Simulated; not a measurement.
# Thickness series of a NbN/SiC/Mo junction, part 6 of 7

How fast does the current through NbN/SiC/Mo fall with each added layer? The lower electrode is NbN rock salt(001), the upper one Mo bcc(001); the barrier is SiC zinc blende(001) (Si and Si faces). In the first transport cell, after relaxation, the nearest pair of electrode and barrier is Nb–Si at 2.75 Å, at a slant, at the lower face and Mo–Si at 2.65 Å, at a slant, at the upper one. All share a net of side 3.111 Å, which strains the lower electrode by -0.5 %, the upper one by -1.2 % and the barrier by +0.4 %, against typed lattice constants near PBE's. The first steps treat the bulk electrodes alone.

PBE DFT, plane waves, PAW files (the session's first sound run).

So far, transmission at the Fermi level (a spin, zone mean): step 5 (the open system: T(E)) 0.00249; step 6 (40 atoms, atomic planes in the barrier 5, gap between the …) 0.0501; step 7 (42 atoms, atomic planes in the barrier 7, gap between the …) 0.0104.

### 10. Conductance on a fine mesh, 48 atoms

Level of this step: PBE DFT, plane waves, PAW files; ballistic transmission by layer matching between semi-infinite leads.

System of this step: NbN/SiC/Mo. The cell holds 48 atoms: 12 N, 12 Nb, 7 Si, 6 C and 11 Mo. Its edges and angles: a = 3.111 Å, b = 3.111 Å, c = 71.320 Å, α = 90.0°, β = 90.0°, γ = 90.0°. Regions: left electrode, 24 atoms (12 N and 12 Nb); barrier, 13 atoms (7 Si and 6 C); right electrode, 11 atoms (11 Mo). Vacuum lies along c.

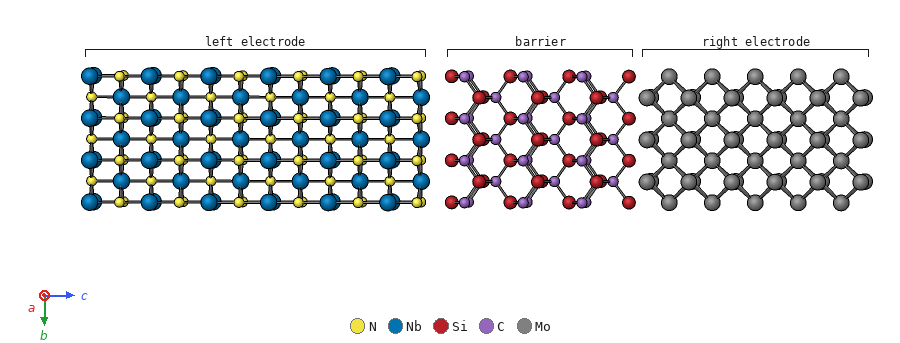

The cell of this step (nitrogen yellow, niobium blue, silicon red, carbon purple, molybdenum grey). 1×3×1 cells are drawn. Some periodic images of atoms are drawn too.

Barrier layers are added or taken out in the middle, and the relaxed faces stay.

Input file input.yaml:

```yaml
crystal:
  lattice:
    - [3.111, 0.0, 0.0]
    - [0.0, 3.111, 0.0]
    - [0.0, 0.0, 71.3195238478]
  atoms:
    - { symbol: "N", position: [0.5, 0.5, 0.098149842] }
    - { symbol: Nb, position: [0.0, 0.0, 0.098149842] }
    - { symbol: "N", position: [0.0, 0.0, 0.1292298246] }
    - { symbol: Nb, position: [0.5, 0.5, 0.1292298246] }
    - { symbol: "N", position: [0.5, 0.5, 0.1603098071] }
    - { symbol: Nb, position: [0.0, 0.0, 0.1603098071] }
    - { symbol: "N", position: [0.0, 0.0, 0.1913897897] }
    - { symbol: Nb, position: [0.5, 0.5, 0.1913897897] }
    - { symbol: "N", position: [0.5, 0.5, 0.2224697722] }
    - { symbol: Nb, position: [0.0, 0.0, 0.2224697722] }
    - { symbol: "N", position: [0.0, 0.0, 0.2535497548] }
    - { symbol: Nb, position: [0.5, 0.5, 0.2535497548] }
    - { symbol: "N", position: [0.5, 0.5, 0.2846297373] }
    - { symbol: Nb, position: [0.0, 0.0, 0.2846297373] }
    - { symbol: "N", position: [0.0, 0.0, 0.3157097199] }
    - { symbol: Nb, position: [0.5, 0.5, 0.3157097199] }
    - { symbol: "N", position: [0.5, 0.5, 0.3467897025] }
    - { symbol: Nb, position: [0.0, 0.0, 0.3467897025] }
    - { symbol: "N", position: [0.0, 0.0, 0.377869685] }
    - { symbol: Nb, position: [0.5, 0.5, 0.377869685] }
    - { symbol: "N", position: [0.5, 0.5, 0.4089496676] }
    - { symbol: Nb, position: [0.0, 0.0, 0.4089496676] }
    - { symbol: "N", position: [0.0, 0.0, 0.4392139698] }
    - { symbol: Nb, position: [0.5, 0.5, 0.4417322862] }
    - { symbol: Si, position: [0.5, 0.0, 0.4734624148] }
    - { symbol: C, position: [0.0, 0.0, 0.4887954194] }
    - { symbol: Si, position: [0.0, 0.5, 0.5040121099] }
    - { symbol: C, position: [0.5, 0.5, 0.5193417134] }
    - { symbol: Si, position: [0.5, 0.0, 0.5346203439] }
    - { symbol: C, position: [0.0, 0.0, 0.5499467689] }
    - { symbol: Si, position: [0.0, 0.5, 0.5652253993] }
    - { symbol: C, position: [0.5, 0.5, 0.5805518243] }
    - { symbol: Si, position: [0.5, 0.0, 0.5958304547] }
    - { symbol: C, position: [0.0, 0.0, 0.6111568797] }
    - { symbol: Si, position: [0.0, 0.5, 0.6263731677] }
    - { symbol: C, position: [0.5, 0.5, 0.6417125933] }
    - { symbol: Si, position: [0.5, 0.0, 0.6582159399] }
    - { symbol: Mo, position: [0.0, 0.5, 0.6789952855] }
    - { symbol: Mo, position: [0.5, 0.0, 0.7002196777] }
    - { symbol: Mo, position: [0.0, 0.5, 0.7226230644] }
    - { symbol: Mo, position: [0.5, 0.0, 0.7450264511] }
    - { symbol: Mo, position: [0.0, 0.5, 0.7674298378] }
    - { symbol: Mo, position: [0.5, 0.0, 0.7898332245] }
    - { symbol: Mo, position: [0.0, 0.5, 0.8122366112] }
    - { symbol: Mo, position: [0.5, 0.0, 0.8346399979] }
    - { symbol: Mo, position: [0.0, 0.5, 0.8570433846] }
    - { symbol: Mo, position: [0.5, 0.0, 0.8794467713] }
    - { symbol: Mo, position: [0.0, 0.5, 0.901850158] }
kpoints:
  mp_grid: { grid: [10, 10, 1] }
scf:
  occupations: { method: fermi_dirac, width: 0.1 }
  max_iter: 150
hamiltonian:
  xc: pbe
output:
  transmission:
    kmesh: [26, 26]
    e_range: [-0.26, 0.27]
    de: 0.0375
    leads: [[10, 12], [42, 43]]
```

Run with:

```bash
dft run input.yaml --threads 4 --pin off --max-ram 12288MiB --backend cpu --events-out ev --progress --plain --runs-dir out
```

Numbers of over 12 decimals in the logs are rounded to 6 here.

Output:

```text
Engine: dft, aarch64-unknown-linux-gnu
Pseudopotentials: kind: paw
Pseudopotential: N, paw, valence charge 5, recommended cutoff 420 eV (normal), N.paw
Pseudopotential: Nb, paw, valence charge 13, recommended cutoff 420 eV (normal), Nb.paw
Pseudopotential: Si, paw, valence charge 4, recommended cutoff 420 eV (normal), Si.paw
Pseudopotential: C, paw, valence charge 4, recommended cutoff 420 eV (normal), C.paw
Pseudopotential: Mo, paw, valence charge 14, recommended cutoff 420 eV (normal), Mo.paw
Functional definition: PBE
  parameter kappa = 0.804
  parameter beta = 0.066725
  exchange = pbe_x(kappa = kappa, mu = beta*pi^2/3)
  correlation = pbe_c(beta = beta)
Crystal: 48 atoms, lattice volume = 690.253 Å³
Basis set: ecut = 420 eV, 13591 PW (Γ)
Bands: 259, of which v1, the nominal top of the filled ones, is band 211 counted from 1 (210 counted from 0)
Symmetry: 4 space group operations
Space group: Pmm2 (ITA 25), of the structure as read, at distance tolerance 8.8e-5 Å
k-points: 36 of 100
Non-local potential: N, projectors of the file, l = 0: 2, l = 1: 2, l = 2: 1
Non-local potential: Nb, projectors of the file, l = 0: 3, l = 1: 2, l = 2: 2, l = 3: 1
Non-local potential: Si, projectors of the file, l = 0: 2, l = 1: 2, l = 2: 2
Non-local potential: C, projectors of the file, l = 0: 2, l = 1: 2, l = 2: 1
Non-local potential: Mo, projectors of the file, l = 0: 3, l = 1: 2, l = 2: 2, l = 3: 1
PAW form: soft (Blöchl's): semilocal exchange-correlation on the pseudo side does not see the compensation charge
PAW one-centre angular grid: N, 110 points (default); XC on 64 Gauss nodes
PAW one-centre angular grid: Nb, 590 points (default); XC on 64 Gauss nodes
PAW one-centre angular grid: Si, 110 points (default); XC on 64 Gauss nodes
PAW one-centre angular grid: C, 110 points (default); XC on 64 Gauss nodes
PAW one-centre angular grid: Mo, 590 points (default); XC on 64 Gauss nodes
Initial density: superposition of atomic densities (neutral atoms: chi_scale 0, normalization atom), corrected by the library's trained network
Initial wavefunctions: pseudopotential atomic-orbital guess
Functional: x = pbe(κ = 0.804, μ = 0.219515), c = pbe(β = 0.066725)
SCF iter   1: F=—  HF=-119729.218585 eV  |F-HF|=—  |Δ(HF+E_count)|=         —  Δρ=9.75e-3  dr2=4.39e1  ethr=1.77e-3  ⟨swp⟩=8.5  Hψ=42251  notcnv=0
preconditioner: auto → LDOS  [metal: Δε(μ)=0.002 eV  Ē_g=7.487 eV  σ=0.100 eV  W_gap=0.00  n_scr=188 (ndim 8)  ℏωp=21.8 eV  f_vac=0.152  D(μ)=20.66/eV (n_scr^D=160)  β→1.0]
SCF iter   2: F=—  HF=-119728.949385 eV  |F-HF|=—  |Δ(HF+E_count)|=   2.69e-1  Δρ=3.08e-3  dr2=9.15e-1  ethr=1.77e-3  ⟨swp⟩=2.1  Hψ=11219  notcnv=0
SCF iter   3: F=—  HF=-119728.948052 eV  |F-HF|=—  |Δ(HF+E_count)|=   1.33e-3  Δρ=1.35e-3  dr2=6.02e-2  ethr=2.17e-4  ⟨swp⟩=2.0  Hψ=12927  notcnv=0
SCF iter   4: F=—  HF=-119728.945246 eV  |F-HF|=—  |Δ(HF+E_count)|=   2.81e-3  Δρ=7.23e-4  dr2=2.01e-2  ethr=1.43e-5  ⟨swp⟩=2.9  Hψ=14594  notcnv=0
SCF iter   5: F=—  HF=-119728.941867 eV  |F-HF|=—  |Δ(HF+E_count)|=   3.38e-3  Δρ=1.73e-4  dr2=9.17e-4  ethr=4.77e-6  ⟨swp⟩=2.6  Hψ=14548  notcnv=0
SCF iter   6: F=—  HF=-119728.941862 eV  |F-HF|=—  |Δ(HF+E_count)|=   4.82e-6  Δρ=7.80e-5  dr2=3.56e-4  ethr=2.17e-7  ⟨swp⟩=2.8  Hψ=14318  notcnv=0
SCF iter   7: F=—  HF=-119728.941870 eV  |F-HF|=—  |Δ(HF+E_count)|=   7.88e-6  Δρ=4.84e-5  dr2=1.44e-4  ethr=8.43e-8  ⟨swp⟩=2.1  Hψ=12643  notcnv=0
SCF iter   8: F=—  HF=-119728.941863 eV  |F-HF|=—  |Δ(HF+E_count)|=   6.54e-6  Δρ=1.67e-5  dr2=2.43e-5  ethr=3.41e-8  ⟨swp⟩=2.1  Hψ=12596  notcnv=0
SCF iter   9: F=—  HF=-119728.942424 eV  |F-HF|=—  |Δ(HF+E_count)|=   5.61e-4  Δρ=7.04e-6  dr2=1.87e-6  ethr=5.75e-9  ⟨swp⟩=2.0  Hψ=11625  notcnv=0
SCF iter  10: F=—  HF=-119728.942425 eV  |F-HF|=—  |Δ(HF+E_count)|=   2.38e-7  Δρ=2.82e-6  dr2=3.09e-7  ethr=4.43e-10  ⟨swp⟩=2.3  Hψ=13886  notcnv=0
SCF iter  11: F=-119728.942425 eV  HF=-119728.942425 eV  |F-HF|=2.49e-8  |Δ(HF+E_count)|=   5.28e-8  Δρ=1.24e-6  dr2=4.87e-8  ethr=2.37e-11  ⟨swp⟩=7.2  Hψ=24597  notcnv=0
SCF 1 converged in 11 iterations: F = -119728.942425 eV  dr2 = 4.87e-8
[...]
transmission: 1294 of 12936 steps passed
transmission: 2588 of 12936 steps passed
WARN: the run was ended behind the SCF: a stop after 3720 completed steps of the transmission. The result of record stands; what else was asked for is given out only as far as it was finished by then, or is formed of that. The run will not end as completed
SCF converged after 11 iterations
Free energy (F): -119728.942425 eV
Harris-Foulkes:  -119728.942425 eV  (|F-HF|=2.49e-8)
Internal energy: -119728.235423 eV  (E = F + TS)
E sigma→0 (E₀):  -119728.588924 eV
Entropy (-TS):   -0.707001 eV (-14.729 meV/atom)
Fermi energy:    14.325000 eV
--- Per-component energies (eV) ---
  E_band       = -2693.937281
  E_kinetic    = 12025.016042
  E_local      = -416600.749266  (includes V_loc(G=0)·N_el)
  E_nonlocal   = 3872.963785
  E_hartree    = 203933.664371
  E_xc         = -5544.914814
  E_vxc        = -6710.077012  (∫ρ·V_xc dr)
  E_paw        = -77798.645443  (= ΣΔE_a)
  E_vpaw       = -3148.420990  (= ΣTr[D̂ρ^β])
  E_aug_tail   = 0.001644  (compensation charges beyond the density's cutoff)
  E_ewald      = 160384.428256
  E_smearing   = -0.707001  (= −TS)
  E_closure    = -0.000000  (closes the sum)
  Σ components = -119728.942425   (vs F -119728.942425, Δ=0.00e0)
--- Band table (eV; the first three rows and the last of 36) ---
  k-point 0: bands = [... 207 lower, 13.2466, 13.3993, 13.4244, 13.5588, 13.5809, 13.6528, 13.6576, 13.7350, ... 44 higher]
  k-point 1: bands = [... 207 lower, 13.1838, 13.2518, 13.5341, 13.5533, 13.5928, 13.6228, 13.6527, 13.9714, ... 44 higher]
  k-point 2: bands = [... 207 lower, 13.3635, 13.4498, 13.5104, 13.5466, 13.6220, 13.6569, 13.7463, 13.9502, ... 44 higher]
  k-point 35: bands = [... 207 lower, 14.2510, 14.5042, 14.8521, 14.8571, 14.9734, 15.1667, 15.2153, 15.3678, ... 44 higher]
Error: SIGTERM received: cancelled by the caller after 3720 completed steps of the transmission, in an analysis behind the self-consistent cycle: that cycle's result was reported, and what else the deck asks for behind it is given out only as far as it was finished by then, or is formed of that: a resume of the run directory makes the rest
```

Elapsed: 13 min, on 4 threads of Arm Neoverse V1, shared host; peak memory 6.5 GiB.

The run was cut off at the time limit after its SCF cycle had converged; no result of it is taken.

The program's message: “Error: SIGTERM received: cancelled by the caller after 3720 completed steps of the transmission, in an analysis behind the self-consistent cycle: that cycle's result was reported, and what else the de …”

### 11. Conductance on a fine mesh, 50 atoms

System of this step: NbN/SiC/Mo. The cell holds 50 atoms: 12 N, 12 Nb, 8 Si, 7 C and 11 Mo. Its edges and angles: a = 3.111 Å, b = 3.111 Å, c = 73.502 Å, α = 90.0°, β = 90.0°, γ = 90.0°. Regions: left electrode, 24 atoms (12 N and 12 Nb); barrier, 15 atoms (8 Si and 7 C); right electrode, 11 atoms (11 Mo). Vacuum lies along c.

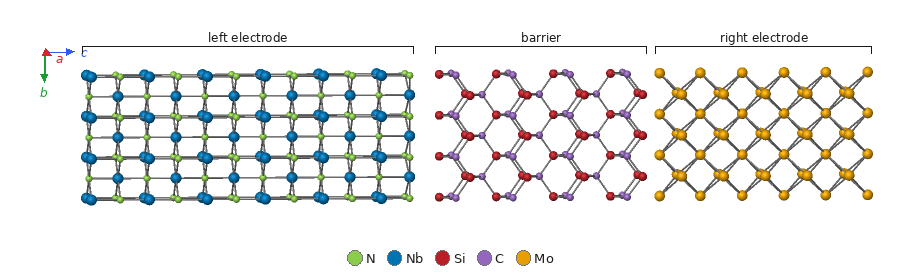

The cell of this step (nitrogen green, niobium blue, silicon red, carbon purple, molybdenum orange). 1×3×1 cells are drawn. Some periodic images of atoms are drawn too.

Barrier layers are added or taken out in the middle, and the relaxed faces stay.

Input file input.yaml:

```yaml
crystal:
  lattice:
    - [3.111, 0.0, 0.0]
    - [0.0, 3.111, 0.0]
    - [0.0, 0.0, 73.5022618276]
  atoms:
    - { symbol: "N", position: [0.5, 0.5, 0.0952351646] }
    - { symbol: Nb, position: [0.0, 0.0, 0.0952351646] }
    - { symbol: "N", position: [0.0, 0.0, 0.1253921897] }
    - { symbol: Nb, position: [0.5, 0.5, 0.1253921897] }
    - { symbol: "N", position: [0.5, 0.5, 0.1555492148] }
    - { symbol: Nb, position: [0.0, 0.0, 0.1555492148] }
    - { symbol: "N", position: [0.0, 0.0, 0.1857062399] }
    - { symbol: Nb, position: [0.5, 0.5, 0.1857062399] }
    - { symbol: "N", position: [0.5, 0.5, 0.2158632651] }
    - { symbol: Nb, position: [0.0, 0.0, 0.2158632651] }
    - { symbol: "N", position: [0.0, 0.0, 0.2460202902] }
    - { symbol: Nb, position: [0.5, 0.5, 0.2460202902] }
    - { symbol: "N", position: [0.5, 0.5, 0.2761773153] }
    - { symbol: Nb, position: [0.0, 0.0, 0.2761773153] }
    - { symbol: "N", position: [0.0, 0.0, 0.3063343404] }
    - { symbol: Nb, position: [0.5, 0.5, 0.3063343404] }
    - { symbol: "N", position: [0.5, 0.5, 0.3364913656] }
    - { symbol: Nb, position: [0.0, 0.0, 0.3364913656] }
    - { symbol: "N", position: [0.0, 0.0, 0.3666483907] }
    - { symbol: Nb, position: [0.5, 0.5, 0.3666483907] }
    - { symbol: "N", position: [0.5, 0.5, 0.3968054158] }
    - { symbol: Nb, position: [0.0, 0.0, 0.3968054158] }
    - { symbol: "N", position: [0.0, 0.0, 0.4261709833] }
    - { symbol: Nb, position: [0.5, 0.5, 0.4286145152] }
    - { symbol: Si, position: [0.5, 0.0, 0.4594023795] }
    - { symbol: C, position: [0.0, 0.0, 0.4742800521] }
    - { symbol: Si, position: [0.0, 0.5, 0.4890448647] }
    - { symbol: C, position: [0.5, 0.5, 0.5039192373] }
    - { symbol: Si, position: [0.5, 0.0, 0.5187441504] }
    - { symbol: C, position: [0.0, 0.0, 0.5336154388] }
    - { symbol: Si, position: [0.0, 0.5, 0.5484403519] }
    - { symbol: C, position: [0.5, 0.5, 0.5633116403] }
    - { symbol: Si, position: [0.5, 0.0, 0.5781365535] }
    - { symbol: C, position: [0.0, 0.0, 0.5930078418] }
    - { symbol: Si, position: [0.0, 0.5, 0.607832755] }
    - { symbol: C, position: [0.5, 0.5, 0.6227040434] }
    - { symbol: Si, position: [0.5, 0.0, 0.6374684654] }
    - { symbol: C, position: [0.0, 0.0, 0.6523523683] }
    - { symbol: Si, position: [0.0, 0.5, 0.6683656282] }
    - { symbol: Mo, position: [0.5, 0.0, 0.6885279062] }
    - { symbol: Mo, position: [0.0, 0.5, 0.7091220146] }
    - { symbol: Mo, position: [0.5, 0.0, 0.7308601058] }
    - { symbol: Mo, position: [0.0, 0.5, 0.752598197] }
    - { symbol: Mo, position: [0.5, 0.0, 0.7743362882] }
    - { symbol: Mo, position: [0.0, 0.5, 0.7960743794] }
    - { symbol: Mo, position: [0.5, 0.0, 0.8178124706] }
    - { symbol: Mo, position: [0.0, 0.5, 0.8395505618] }
    - { symbol: Mo, position: [0.5, 0.0, 0.861288653] }
    - { symbol: Mo, position: [0.0, 0.5, 0.8830267442] }
    - { symbol: Mo, position: [0.5, 0.0, 0.9047648354] }
kpoints:
  mp_grid: { grid: [10, 10, 1] }
scf:
  occupations: { method: fermi_dirac, width: 0.1 }
  max_iter: 150
hamiltonian:
  xc: pbe
output:
  transmission:
    kmesh: [26, 26]
    e_range: [-0.26, 0.27]
    de: 0.0375
    leads: [[10, 12], [44, 45]]
```

Output:

```text
Engine: dft, aarch64-unknown-linux-gnu
Pseudopotentials: kind: paw
Pseudopotential: N, paw, valence charge 5, recommended cutoff 420 eV (normal), N.paw
Pseudopotential: Nb, paw, valence charge 13, recommended cutoff 420 eV (normal), Nb.paw
Pseudopotential: Si, paw, valence charge 4, recommended cutoff 420 eV (normal), Si.paw
Pseudopotential: C, paw, valence charge 4, recommended cutoff 420 eV (normal), C.paw
Pseudopotential: Mo, paw, valence charge 14, recommended cutoff 420 eV (normal), Mo.paw
Functional definition: PBE
  parameter kappa = 0.804
  parameter beta = 0.066725
  exchange = pbe_x(kappa = kappa, mu = beta*pi^2/3)
  correlation = pbe_c(beta = beta)
Crystal: 50 atoms, lattice volume = 711.378 Å³
Basis set: ecut = 420 eV, 14005 PW (Γ)
Bands: 265, of which v1, the nominal top of the filled ones, is band 215 counted from 1 (214 counted from 0)
Symmetry: 4 space group operations
Space group: Pmm2 (ITA 25), of the structure as read, at distance tolerance 8.9e-5 Å
k-points: 36 of 100
Non-local potential: N, projectors of the file, l = 0: 2, l = 1: 2, l = 2: 1
Non-local potential: Nb, projectors of the file, l = 0: 3, l = 1: 2, l = 2: 2, l = 3: 1
Non-local potential: Si, projectors of the file, l = 0: 2, l = 1: 2, l = 2: 2
Non-local potential: C, projectors of the file, l = 0: 2, l = 1: 2, l = 2: 1
Non-local potential: Mo, projectors of the file, l = 0: 3, l = 1: 2, l = 2: 2, l = 3: 1
PAW form: soft (Blöchl's): semilocal exchange-correlation on the pseudo side does not see the compensation charge
PAW one-centre angular grid: N, 110 points (default); XC on 64 Gauss nodes
PAW one-centre angular grid: Nb, 590 points (default); XC on 64 Gauss nodes
PAW one-centre angular grid: Si, 110 points (default); XC on 64 Gauss nodes
PAW one-centre angular grid: C, 110 points (default); XC on 64 Gauss nodes
PAW one-centre angular grid: Mo, 590 points (default); XC on 64 Gauss nodes
Initial density: superposition of atomic densities (neutral atoms: chi_scale 0, normalization atom), corrected by the library's trained network
Initial wavefunctions: pseudopotential atomic-orbital guess
Functional: x = pbe(κ = 0.804, μ = 0.219515), c = pbe(β = 0.066725)
SCF iter   1: F=—  HF=-120616.380665 eV  |F-HF|=—  |Δ(HF+E_count)|=         —  Δρ=9.63e-3  dr2=4.62e1  ethr=1.77e-3  ⟨swp⟩=8.2  Hψ=43642  notcnv=0
preconditioner: auto → LDOS  [metal: Δε(μ)=0.006 eV  Ē_g=7.582 eV  σ=0.100 eV  W_gap=0.02  n_scr=198 (ndim 8)  ℏωp=21.8 eV  f_vac=0.147  D(μ)=20.72/eV (n_scr^D=152)  β→1.0]
SCF iter   2: F=—  HF=-120616.116080 eV  |F-HF|=—  |Δ(HF+E_count)|=   2.65e-1  Δρ=3.09e-3  dr2=1.08e0  ethr=1.77e-3  ⟨swp⟩=2.0  Hψ=11488  notcnv=0
SCF iter   3: F=—  HF=-120616.126058 eV  |F-HF|=—  |Δ(HF+E_count)|=   9.98e-3  Δρ=1.86e-3  dr2=1.59e-1  ethr=2.51e-4  ⟨swp⟩=2.8  Hψ=17241  notcnv=0  defer=1
SCF iter   4: F=—  HF=-120616.107799 eV  |F-HF|=—  |Δ(HF+E_count)|=   1.83e-2  Δρ=8.48e-4  dr2=3.89e-2  ethr=3.69e-5  ⟨swp⟩=3.1  Hψ=17073  notcnv=0
SCF iter   5: F=—  HF=-120616.101475 eV  |F-HF|=—  |Δ(HF+E_count)|=   6.32e-3  Δρ=2.15e-4  dr2=1.35e-3  ethr=9.04e-6  ⟨swp⟩=2.8  Hψ=13835  notcnv=0
SCF iter   6: F=—  HF=-120616.101388 eV  |F-HF|=—  |Δ(HF+E_count)|=   8.69e-5  Δρ=9.93e-5  dr2=4.50e-4  ethr=3.13e-7  ⟨swp⟩=3.0  Hψ=16184  notcnv=0
SCF iter   7: F=—  HF=-120616.101394 eV  |F-HF|=—  |Δ(HF+E_count)|=   6.70e-6  Δρ=5.55e-5  dr2=1.91e-4  ethr=1.05e-7  ⟨swp⟩=2.1  Hψ=13200  notcnv=0
SCF iter   8: F=—  HF=-120616.101388 eV  |F-HF|=—  |Δ(HF+E_count)|=   6.84e-6  Δρ=2.36e-5  dr2=4.52e-5  ethr=4.44e-8  ⟨swp⟩=2.1  Hψ=12854  notcnv=0
SCF iter   9: F=—  HF=-120616.101092 eV  |F-HF|=—  |Δ(HF+E_count)|=   2.95e-4  Δρ=1.08e-5  dr2=6.10e-6  ethr=1.05e-8  ⟨swp⟩=2.1  Hψ=13086  notcnv=0
SCF iter  10: F=—  HF=-120616.101092 eV  |F-HF|=—  |Δ(HF+E_count)|=   2.55e-7  Δρ=5.27e-6  dr2=8.60e-7  ethr=1.42e-9  ⟨swp⟩=2.2  Hψ=13009  notcnv=0
SCF iter  11: F=—  HF=-120616.101093 eV  |F-HF|=—  |Δ(HF+E_count)|=   1.08e-7  Δρ=2.37e-6  dr2=2.26e-7  ethr=2.00e-10  ⟨swp⟩=2.3  Hψ=14209  notcnv=0
```

Elapsed: 8.8 min, on 4 threads; peak memory 6.7 GiB.

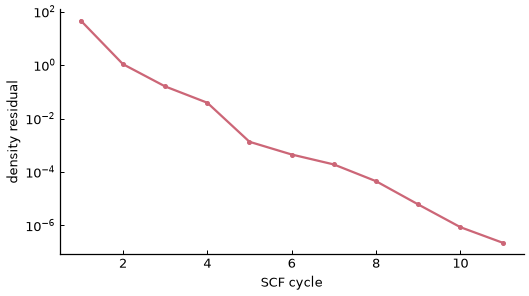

Residual by cycle in this run.

The run was cut off at its time limit.

After 11 cycles the residual stands at 2.3e-7.

(Continued in part 7 of 7.)

[Logs are printed without paths, hosts, clocks, repeated set-up lines and the standing remarks that a program may print on its own settings, such as how far it seeks lower states.]

[Hosts, paths, dates, database ids (printed as entryN), source tags and the programs' standing remarks are cut or masked in the printed files.]
